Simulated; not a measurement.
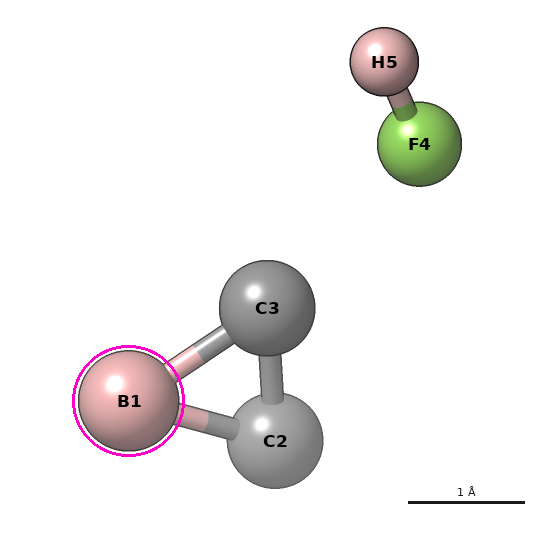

Orthographic view. Depth is shown by fading: the farther an atom, the more it takes the colour of the background. The species has charge +1 and is a spin singlet. Computed geometry: PBE-D4/def2-SVP optimisation. No frequency run is at hand to confirm it as a minimum.

Q: Name the neighbours of the circled atom.

A: The circled atom is B1; it is bonded to C2, C3.

Q: Which atom is farthest from the viewer?

A: C2, 0.7 Å behind the mean position.

Q: Which atom is nearest the viewer?

A: H5, 0.7 Å in front of the mean position.

The run behind this (5 atoms in its input) took 11 s of wall time on 2 threads of Intel Xeon 6975P-C. The host was shared, and the program was a development build.
